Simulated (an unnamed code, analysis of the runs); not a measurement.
# Scatterers in a linear Cu chain, part 6 of 6

Wanted: T(E), conductance and thermopower of the chain with each of a few defects.

unnamed code; DFT PBEsol, plane waves, PAW; relaxation of a chain's period (the session's first sound run).

So far, conductance of the junction (G₀): step 5 (transmission, 15 atoms, spin collinear) 0.479; step 8 (transmission between the leads, 14 atoms, spin collinear) 0.145.

### 11. The open system, 13 atoms, spin none

This step: DFT PBEsol, plane waves, PAW; transmission of a junction in a chain (unnamed code).

The transmission is computed for this geometry, without spin, unlike the transmission run before.

Contents of input.yaml:

```yaml
crystal:
  lattice:
    - [7.5, 0.0, 0.0]
    - [0.0, 7.5, 0.0]
    - [0.0, 0.0, 29.444799029]
  atoms:
    - { symbol: Cu, position: [0.5, 0.5, -1.0e-10] }
    - { symbol: Cu, position: [0.5, 0.5, 0.0765939079] }
    - { symbol: Cu, position: [0.5, 0.5, 0.1531878164] }
    - { symbol: Cu, position: [0.5, 0.5, 0.2297817249] }
    - { symbol: Cu, position: [0.5, 0.5, 0.3058905064] }
    - { symbol: Cu, position: [0.5, 0.5, 0.3814372125] }
    - { symbol: Sn, position: [0.5, 0.5, 0.4621352912] }
    - { symbol: Cu, position: [0.5, 0.5, 0.5428336564] }
    - { symbol: Cu, position: [0.5, 0.5, 0.6183809726] }
    - { symbol: Cu, position: [0.5, 0.5, 0.694514489] }
    - { symbol: Cu, position: [0.5, 0.5, 0.7702182754] }
    - { symbol: Cu, position: [0.5, 0.5, 0.8468121839] }
    - { symbol: Cu, position: [0.5, 0.5, 0.9234060919] }
kpoints:
  mp_grid: { grid: [1, 1, 5] }
scf:
  occupations: { method: fermi_dirac, width: 0.05 }
hamiltonian:
  xc: pbesol
output:
  transmission:
    e_range: [-2, 2]
    de: 0.035
    kmesh: [1, 1]
    reduced_basis: true
    leads: [[12, 0]]
  dos: { projected: true, e_range: [-4, 3] }
  write_potential: true
  write_density: true
  volumetric_format: npy
```

Command:

```console
$ dft run input.yaml --threads 4 --pin off --max-ram 8192MiB --backend cpu --events-out ev --progress --plain --runs-dir out
```

Numbers of over 12 decimals in the logs are rounded to 6 here.

The log of the run:

```text
[...]
Crystal: 13 atoms, lattice volume = 1656.270 Å³
Basis set: ecut = 420 eV, 32483 PW (Γ)
Bands: 146, of which v1, the nominal top of the filled ones, is band 121 counted from 1 (120 counted from 0)
Symmetry: 8 space group operations
[...]
k-points: 3 of 5 (time reversal used)
[...]
SCF iter   1: F=—  HF=-84985.605611 eV  |F-HF|=—  |Δ(HF+E_count)|=         —  Δρ=5.24e-3  dr2=3.91e0  ethr=1.77e-3  ⟨swp⟩=9.0  Hψ=2049  notcnv=0
[...]
SCF iter  19: F=-84985.390359 eV  HF=-84985.390359 eV  |F-HF|=1.81e-8  |Δ(HF+E_count)|=   2.02e-8  Δρ=1.96e-6  dr2=8.11e-8  ethr=4.13e-11  ⟨swp⟩=12.0  Hψ=1606  notcnv=0
SCF 1 converged in 19 iterations: F = -84985.390359 eV  dr2 = 8.11e-8
[...]
transmission: 37 of 222 steps passed
transmission: 74 of 222 steps passed
[...]
transmission: 222 of 222 steps passed
[...]
SCF converged after 19 iterations
Free energy (F): -84985.390359 eV
[...]
Internal energy: -84985.238639 eV  (E = F + TS)
E sigma→0 (E₀):  -84985.314499 eV
Entropy (-TS):   -0.151720 eV (-11.671 meV/atom)
Fermi energy:    -2.881772 eV
[...]
--- Band table (eV) ---
  k-point 0: bands = [... 117 lower, -3.0492, -3.0052, -3.0052, -2.9738, -2.8381, -2.7565, -2.7565, -1.7068, ... 21 higher]
  k-point 1: bands = [... 117 lower, -3.0932, -3.0466, -3.0088, -3.0088, -2.7559, -2.7559, -2.6922, -1.8736, ... 21 higher]
  k-point 2: bands = [... 117 lower, -3.1796, -3.0476, -3.0151, -3.0151, -2.7550, -2.7550, -2.4905, -2.1121, ... 21 higher]
--- Transmission ---
  basis      : 497 plane waves across, 37 finite elements along
  points     : 1, standing for a mesh of 1 x 1
[...]
filled         : 34.3 meV over the level at which it is neutral
    channels       : 1.000000e0 a spin
[...]
junction   : crystal 0 to crystal 0, 0.43 to 27.62 Å
    transmission   : 8.146849e-1 a spin
    error estimate : 3.244529e-5 a spin from the reduction of the transverse basis, at the most 7.912571e-4 at -1.860000 eV
    conductance    : 1.1224e14 S/m² at 300 K (1.1386e14 on every other energy)
[...]
resistance     : 2.7641e-3 Ω µm² beyond half of each lead's own
```

Wall time 48 s (4 threads of Intel Xeon Platinum 8488C (Sapphire Rapids), shared host); peak memory 3.3 GiB; 2.9 min of CPU time.

Numbers from this step:

| Item | Value |
| --- | --- |
| energy at zero smearing | -84985.3145 eV |
| transmission at the energy nearest the Fermi level, one spin | 0.8147 |
| step of the lead's Hamiltonian | 11.6 meV |
| conductance of the junction | 0.8148 G₀ |

The transmission, one spin by energy, zero at the Fermi level:

```csv
energy (eV),"transmission, one spin"
-2.000,0.0541
-1.860,0.480
-1.790,0.201
-1.615,0.143
-1.405,0.302
-1.230,0.992
-1.195,0.782
-1.125,1.09
-0.985,0.806
-0.810,0.703
-0.600,0.807
-0.390,0.899
-0.250,0.912
-0.215,0.910
-0.005,0.815
0.205,0.764
0.415,0.714
0.590,0.678
0.800,0.643
1.010,0.615
1.185,0.595
1.395,0.571
1.605,0.544
1.815,0.514
```

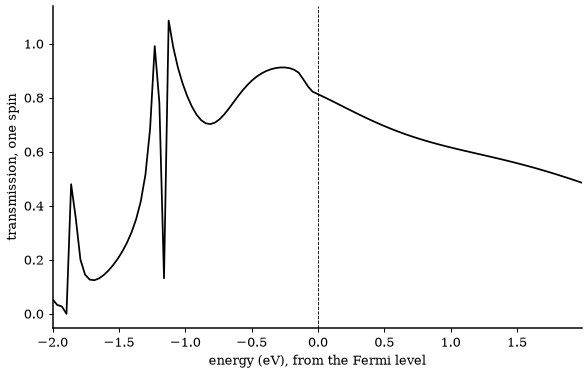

Transmission, one spin against energy.

Open channels of the lead, one spin against energy, zero at the Fermi level:

```csv
energy (eV),"open channels of the lead, one spin"
-2.000,1
-1.510,3
-0.985,4
-0.495,4
-0.005,1
0.485,1
1.010,1
1.500,1
```

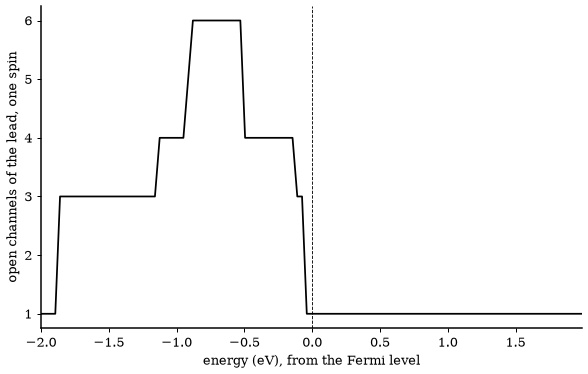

Open channels of the lead, one spin, plotted against energy.

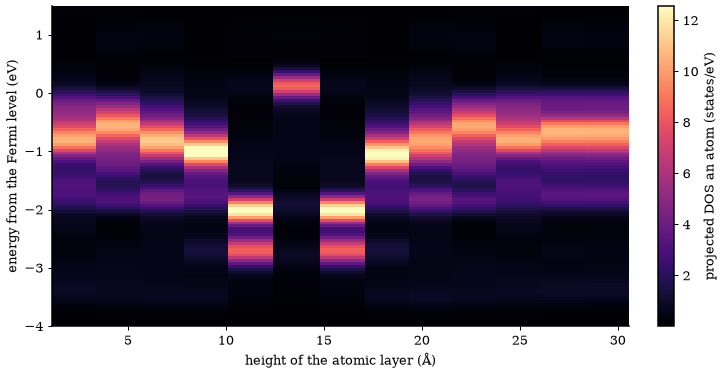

Projected DOS an atom over height of the atomic layer and energy from the Fermi level. Layers: Cu Cu Cu Cu Cu Sn Cu Cu Cu Cu Cu Cu Cu (hydrogen named only where alone); broadened by a Gaussian of 0.15 eV, since few k-points sample the long cell.

The conductance is 0.815 G₀, with 1 channel a spin open in the lead. The lead's Hamiltonian steps by 11.6 meV, which the program lets pass, though it counts in the error estimate.

### 12. Landauer integrals, 13 atoms

This step: Landauer integrals over the computed T(E), interpolated linearly between its energies (analysis of the runs above).

Numbers from this step:

```yaml
conductance_at_300_k_interpolated_from_t_e: 0.8152 G₀
thermopower_at_300_k: 2.813 μV/K
lorenz_number_over_l0: 1.007
```

T(E) held rigid; rough near sharp steps of T(E). Table of conductance at 300 K by shift of the leads' level:

```csv
shift of the leads' level (eV),conductance at 300 K (G₀)
-1.50,0.215
-1.25,0.718
-1.00,0.832
-0.75,0.723
-0.50,0.860
-0.25,0.910
0.00,0.815
0.25,0.753
0.50,0.696
0.75,0.651
1.00,0.616
1.25,0.587
1.50,0.558
```

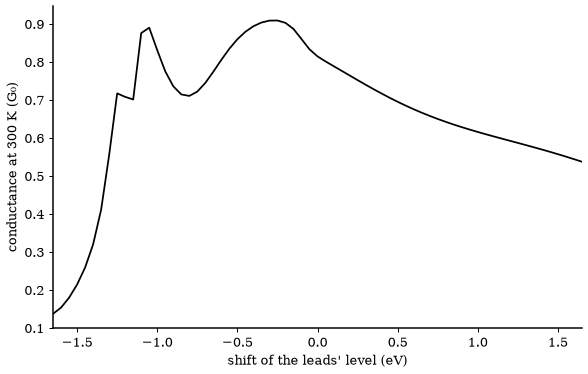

Conductance at 300 K, plotted against shift of the leads' level.

T(E) held rigid; rough near sharp steps of T(E). Table of thermopower at 300 K by shift of the leads' level:

```csv
shift of the leads' level (eV),thermopower at 300 K (μV/K)
-1.50,-27.1
-1.25,-18.8
-1.00,9.84
-0.75,-3.47
-0.50,-3.80
-0.25,0.475
0.00,2.81
0.25,2.37
0.50,2.17
0.75,1.76
1.00,1.45
1.25,1.41
1.50,1.66
```

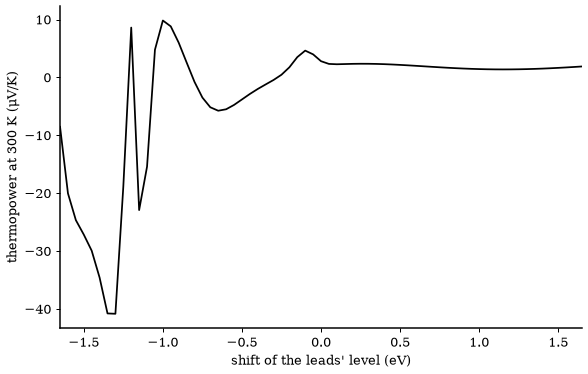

Thermopower at 300 K against shift of the leads' level.

The two levels move by half the bias each and T(E) is held rigid. The current from the zero-bias T(E) by bias:

```csv
bias (V),current from the zero-bias T(E) (μA)
0.000,0
0.100,6.32
0.200,12.7
0.300,19.1
0.400,25.6
0.500,32.0
0.600,38.4
0.700,44.8
0.800,51.1
0.900,57.3
1.000,63.4
1.100,69.3
1.200,75.2
1.300,80.8
1.400,86.3
1.500,91.7
1.600,97.0
1.700,102
1.800,107
1.900,113
2.000,118
```

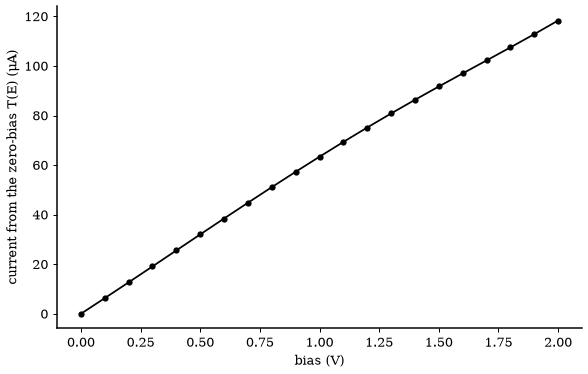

Current from the zero-bias T(E), plotted against bias.

The thermopower is 2.81 μV/K. The Lorenz ratio is 1.01, where the Wiedemann-Franz law gives 1. Moving the level by up to 0.1 eV either way gives 2.3 to 4.6 μV/K.

### 13. A repeat with changed settings: output.transmission.reduced_basis = false

This step: DFT PBEsol, plane waves, PAW; transmission of a junction in a chain; changed: output.transmission.reduced_basis = false (unnamed code).

System of this step: linear Cu chain, OO set into the chain. The cell holds 15 atoms: 13 Cu and 2 O. Cell: a = 7.500 Å, b = 7.500 Å, c = 31.926 Å, α = 90.0°, β = 90.0°, γ = 90.0°. Regions: held atoms, 7 atoms (7 Cu); free atoms, 8 atoms (6 Cu and 2 O). Vacuum lies along a and b. The structure's axis is c.

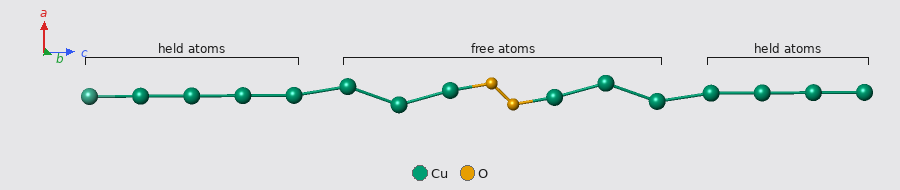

The cell of this step (copper teal, oxygen orange). Some periodic images of atoms are drawn too.

The atoms of the transmission run (OO set into the chain) are kept and the input is varied, to see whether the result depends on it. The ELF is not written this time.

Contents of input.yaml:

```yaml
crystal:
  lattice:
    - [7.5, 0.0, 0.0]
    - [0.0, 7.5, 0.0]
    - [0.0, 0.0, 31.925599029]
  atoms:
    - { symbol: Cu, position: [0.5, 0.5, 0.0] }
    - { symbol: Cu, position: [0.5, 0.5, 0.070642127] }
    - { symbol: Cu, position: [0.5, 0.5, 0.141284255] }
    - { symbol: Cu, position: [0.5, 0.5, 0.211926382] }
    - { symbol: Cu, position: [0.54960999, 0.5, 0.2862240294] }
    - { symbol: Cu, position: [0.4415297894, 0.5, 0.3569551022] }
    - { symbol: Cu, position: [0.5237371422, 0.5, 0.4277573646], spin: 0.23 }
    - { symbol: Cu, position: [0.4802849071, 0.5, 0.5718604572], spin: 0.23 }
    - { symbol: Cu, position: [0.5612984203, 0.5, 0.6427569405] }
    - { symbol: Cu, position: [0.4537486099, 0.5, 0.7135977054] }
    - { symbol: Cu, position: [0.5, 0.5, 0.788073618] }
    - { symbol: Cu, position: [0.5, 0.5, 0.858715745] }
    - { symbol: Cu, position: [0.5, 0.5, 0.929357873] }
    - { symbol: O, position: [0.5639300572, 0.5, 0.484917899], spin: 0.41 }
    - { symbol: O, position: [0.4403895736, 0.5, 0.5146903769], spin: 0.41 }
magnetization:
  spin_polarized: true
kpoints:
  mp_grid: { grid: [1, 1, 4] }
scf:
  occupations: { method: fermi_dirac, width: 0.05 }
hamiltonian:
  xc: pbesol
output:
  transmission:
    e_range: [-2, 2]
    de: 0.035
    kmesh: [1, 1]
    reduced_basis: false
    leads: [[12, 0]]
  dos: { projected: true, e_range: [-4, 3] }
  write_potential: true
  write_density: true
  volumetric_format: npy
```

The log of the run:

```text
[...]
Crystal: 15 atoms, lattice volume = 1795.815 Å³
Basis set: ecut = 420 eV, 35195 PW (Γ)
Bands: 157, of which v1, the nominal top of the filled ones, is band 130 counted from 1 (129 counted from 0)
Symmetry: 2 space group operations
[...]
k-points: 3 of 4 (time reversal used)
[...]
Starting moments: Σ|m| = 1.28 μB on 4 of 15 sites
[...]
SCF iter   1: F=—  HF=-86747.256878 eV  |F-HF|=—  |Δ(HF+E_count)|=         —  Δρ=3.39e-2 (↑3.04e-2 ↓3.39e-2)  dr2=5.37e1  dr2_m=2.84e-1  M=0.741 μB ∫|m|=0.884 μB  β_m=0.30  ethr=3.10e-3  ⟨swp⟩=7.3  Hψ=4156  notcnv=0  defer=21
[...]
SCF iter  30: F=-86740.969370 eV  HF=-86740.969370 eV  |F-HF|=2.38e-8  |Δ(HF+E_count)|=   8.23e-8  Δρ=8.75e-7 (↑8.75e-7 ↓8.71e-7)  dr2=4.10e-8  dr2_m=1.80e-9  M=1.211 μB ∫|m|=1.441 μB  ethr=2.08e-11  ⟨swp⟩=3.0  Hψ=2200  notcnv=0
SCF 1 converged in 30 iterations: F = -86740.969370 eV  dr2 = 4.10e-8
[...]
transmission: 11 of 88 steps passed
transmission: 19 of 88 steps passed
[...]
transmission: 88 of 88 steps passed
[...]
SCF converged after 30 iterations
Magnetization: 1.2109 μB (130.1054 up, 128.8946 down)
Absolute magnetization: 1.4448 μB (∫|ρ↑−ρ↓|, with the PAW one-centre terms)
[...]
Per-site moments (μB) at R_I (Å): [(-0.00297297, 0.930308), (-0.00180182, 0.930308), (-0.00697442, 0.930308), (0.000921134, 0.930308), (0.00249625, 0.989676), (0.029439, 0.966480), (0.156066, 0.762966), (0.156422, 0.762940), (0.029770, 0.966713), (0.00233483, 0.990484), (0.00119787, 0.930308), (-0.00681712, 0.930308), (-0.0018207, 0.930308), (0.273147, 0.547548), (0.273232, 0.547548)]
Free energy (F): -86740.969370 eV
[...]
Internal energy: -86740.818972 eV  (E = F + TS)
E sigma→0 (E₀):  -86740.894171 eV
Entropy (-TS):   -0.150398 eV (-10.027 meV/atom)
Fermi energy:    -3.315108 eV
[...]
--- Band table (eV; the first three rows and the last of 6) ---
  k-point 0 ↑: bands = [... 126 lower, -3.5495, -3.4737, -3.4361, -3.4206, -3.2341, -2.8123, -2.0171, -1.2926, ... 23 higher]
  k-point 1 ↑: bands = [... 126 lower, -3.5408, -3.4743, -3.4363, -3.4215, -3.2825, -2.7696, -2.0528, -1.2517, ... 23 higher]
  k-point 2 ↑: bands = [... 126 lower, -3.5169, -3.4763, -3.4370, -3.4224, -3.3355, -2.7292, -2.0888, -1.2088, ... 23 higher]
  k-point 2 ↓: bands = [... 126 lower, -3.4392, -3.4234, -3.3944, -3.3220, -2.9353, -2.6686, -2.0745, -1.1771, ... 23 higher]
--- Transmission ---
  basis      : 497 plane waves across, 44 finite elements along
  points     : 1, standing for a mesh of 1 x 1
[...]
filled         : 53.2 meV over the level at which it is neutral
    channels       : 1.000000e0 up, 1.000000e0 down
[...]
junction   : crystal 0 to crystal 0, 0.43 to 30.10 Å
    transmission   : 1.770885e-1 up, 7.967612e-1 down
    conductance    : 6.5985e13 S/m² at 300 K (6.6916e13 on every other energy)
[...]
resistance     : 4.7159e-3 Ω µm² beyond half of each lead's own
```

Run time: 8.3 min. Hardware: 4 threads; peak memory 4.8 GiB; 32 min of CPU time.

Numbers from this step:

```yaml
energy_at_zero_smearing: -86740.8942 eV
total_moment: 1.211 μB
absolute_moment: 1.445 μB
transmission_at_the_energy_nearest_the_fermi_level_spin_up: 0.1771
transmission_at_the_energy_nearest_the_fermi_level_spin_down: 0.7968
step_of_the_lead_s_hamiltonian: 20.6 meV
conductance_of_the_junction: 0.4790 G₀
```

Transmission against energy, zero at the Fermi level:

```csv
energy (eV),spin up,spin down
-2.000,0.343,0.365
-1.790,0.646,0.504
-1.720,0.882,0.628
-1.615,0.448,0.958
-1.405,0.229,0.294
-1.195,1.92,1.40
-1.160,1.84,1.64
-0.985,1.10,0.782
-0.845,1.89,1.21
-0.810,1.67,1.50
-0.775,1.08,1.71
-0.600,1.78,1.58
-0.530,1.78,0.641
-0.460,1.88,1.17
-0.390,1.21,0.781
-0.215,0.305,1.01
-0.005,0.177,0.797
0.205,0.0908,0.401
0.415,0.0550,0.193
0.590,0.0396,0.115
0.800,0.0292,0.0703
1.010,0.0234,0.0485
1.185,0.0207,0.0387
1.395,0.0193,0.0325
1.605,0.0198,0.0301
1.815,0.0223,0.0308
```

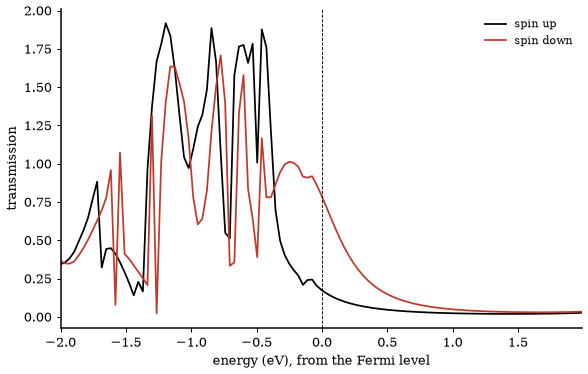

Transmission against energy.

Table of open channels of the lead by energy, zero at the Fermi level:

```csv
energy (eV),spin up,spin down
-2.000,1,1
-1.510,3,3
-0.985,4,4
-0.495,4,4
-0.005,1,1
0.485,1,1
1.010,1,1
1.500,1,1
```

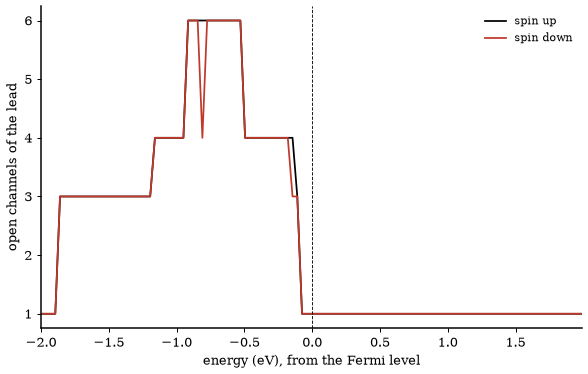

Open channels of the lead, plotted against energy.

It took 8.3 min against 2.1 min for the run it varies, and the conductance is 0.479 G₀ against 0.479 G₀.

The total moment, absolute moment, transmission at the energy nearest the Fermi level, spin up and transmission at the energy nearest the Fermi level, spin down stay within 0.2 % plus 0.001 of the run it varies.

### 14. Results

| Quantity | Value |
| --- | --- |
| conductance of the perfect wire | 1.11 G₀ |
| conductance, OO set into the chain | 0.479 G₀ |
| thermopower, OO set into the chain | 18.2 μV/K |
| spin polarisation of T at the Fermi level, OO set into the chain | -63.8 % |
| conductance, N placed at the side, top site | 0.145 G₀ |
| thermopower, N placed at the side, top site | -8.05 μV/K |
| conductance, one Cu replaced by Sn | 0.815 G₀ |
| thermopower, one Cu replaced by Sn | 2.81 μV/K |

What this shows: The lowest conductance comes with N placed at the side, top site (0.145 G₀) and the highest with one Cu replaced by Sn (0.815 G₀). With OO set into the chain, 44 % of the conductance of that run's own lead (1.08 G₀) is left. With N placed at the side, top site, 13 % of the conductance of that run's own lead (1.16 G₀) is left, so it blocks most of the current. With one Cu replaced by Sn, 69 % of the conductance of that run's own lead (1.18 G₀) is left. Transport is coherent and elastic here: the atoms are frozen, so scattering by vibrations plays no part. With N placed at the side, top site several atoms of the wire itself moved far in the relaxation, so the changed stretch between the held leads may scatter as well as the defect. Adsorbates are named by the site where they were placed; the distances after each relaxation show where they ended. The free region is short: held atoms still bear up to 0.8 eV/Å after a relaxation, and in that cell it isn't centred on the defect. No search over magnetic orders was made; another may lie lower. One term of the program's error estimate for a conductance, of a junction or of the perfect wire, reaches 40 % in this session. The adsorbed N moved by 1.8 Å in the relaxation, so the site named is where it was put. Conductances of a perfect chain off the multiples of half a G0 come from band edges within the thermal window; the square box also splits pairs of bands that an isolated chain keeps degenerate, which moves such edges. The lead's cell of one atom keeps the chain straight and evenly spaced; a zigzag or dimerised form may lie lower.

[Logs are printed without paths, hosts, clocks, repeated set-up lines and the standing remarks that a program may print on its own settings, such as how far it seeks lower states.]

[Hosts, paths, dates, database ids (printed as entryN), source tags and the programs' standing remarks are cut or masked in the printed files.]
